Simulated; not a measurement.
# CH6Ge: the cost of one run

Program: an electronic-structure code. Level of theory: RKS PBE0-D4/def2-SVP. These are calculated values, not measurements.

1 further run of the same task is left out (it didn't finish).

### Step 1. The starting structure

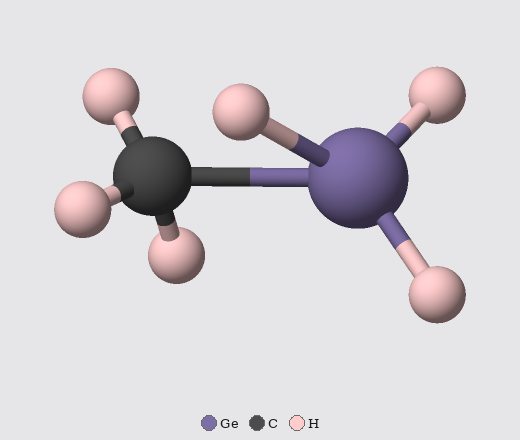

The starting structure, seen from a chosen angle (germanium purple, carbon dark grey, hydrogen pink).

As a file:

```xyz
8

Ge    0.0000    0.0000    0.0000
C     1.2381    0.0000    1.7699
H     0.2385   -0.3092    2.1404
H     2.0057   -0.7111    2.1404
H     1.4701    1.0203    2.1404
H     1.7201    0.0000    0.3225
H    -0.7300    1.2648   -0.5162
H    -0.7300   -1.2648   -0.5162
```

### Step 2. A restrained relaxation towards end A

Springs on the bonds that form and break draw the guess towards this end; the thresholds are loose.

Input file input.yaml:

```yaml
crystal:
  periodic: [false, false, false]
  atoms:
    - { symbol: Ge, position_ang: [0.0, 0.0, 0.0] }
    - { symbol: C, position_ang: [1.2381, 0.0, 1.7699] }
    - { symbol: H, position_ang: [0.2385, -0.3092, 2.1404] }
    - { symbol: H, position_ang: [2.0057, -0.7111, 2.1404] }
    - { symbol: H, position_ang: [1.4701, 1.0203, 2.1404] }
    - { symbol: H, position_ang: [1.7201, 0.0, 0.3225] }
    - { symbol: H, position_ang: [-0.73, 1.2648, -0.5162] }
    - { symbol: H, position_ang: [-0.73, -1.2648, -0.5162] }
basis:
  gaussian: { orbitals: def2-SVP }
hamiltonian:
  xc: pbe0
  dispersion: d4
relax:
  f_tol: 0.15
  max_steps: 25
  restrain:
    - { distance: [1, 5], at: 2.31, k: 30.0 }
    - { distance: [0, 1], at: 1.96, k: 30.0 }
    - { distance: [0, 5], at: 1.55, k: 30.0 }
```

The run is started by

```bash
> dft run input.yaml --threads 1 --pin off --max-ram 2048MiB --backend cpu --events-out ev --progress --plain --runs-dir out
```

Q: Estimate wall time and peak memory on 1 thread of Arm Neoverse V1, shared host.

About 22 s, with a peak of 0.14 GiB.
